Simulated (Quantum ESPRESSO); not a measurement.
# Electron bands of MgI₂

A single layer of MgI₂ with a hexagonal cell, 3.4 Å from its lowest to its highest nuclei, with a = 4.208 Å in the plane. The plot shows bands computed with PBE in Quantum ESPRESSO (a plane-wave cutoff of 1034 eV). Dots are the computed points. Zero is the top of the valence band.

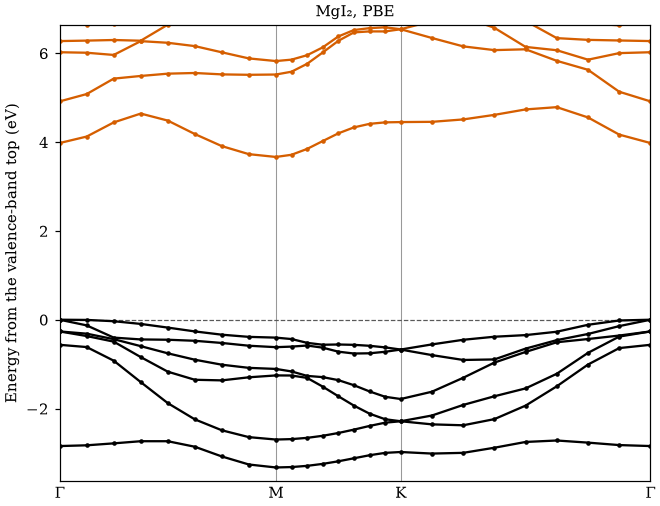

On the lines shown, the highest filled state is at Γ, the lowest empty one at M. The gap between them is 3.67 eV and indirect; the smallest vertical gap is 3.98 eV, at Γ. The top valence bands (6 of them) reach down to −3.3 eV. PBE as a rule gives too small a gap, so the measured one is probably larger. Spin–orbit coupling is left out.

| point | highest filled (eV) | lowest empty (eV) | difference (eV) |
| --- | --- | --- | --- |
| Γ | 0.00 | 3.98 | 3.98 |
| M | −0.40 | 3.67 | 4.07 |
| K | −0.67 | 4.45 | 5.12 |

Wall times in the study that this comes from, which may hold more runs than are used here (Quantum ESPRESSO's pw.x, PBE, MgI2, 3 atoms, cutoff 76 Ry), all on 4 MPI ranks of Intel Xeon Platinum 8488C (Sapphire Rapids), shared host:

| run | k-mesh | wall time |
| --- | --- | --- |
| SCF | 9×9×1 | 30 s |
| bands at fixed density | – | 17 s |

Each time is that of one step. Some steps read the files of earlier runs, which need not all be listed here.

[This study's Quantum ESPRESSO runs used version 7.5.]
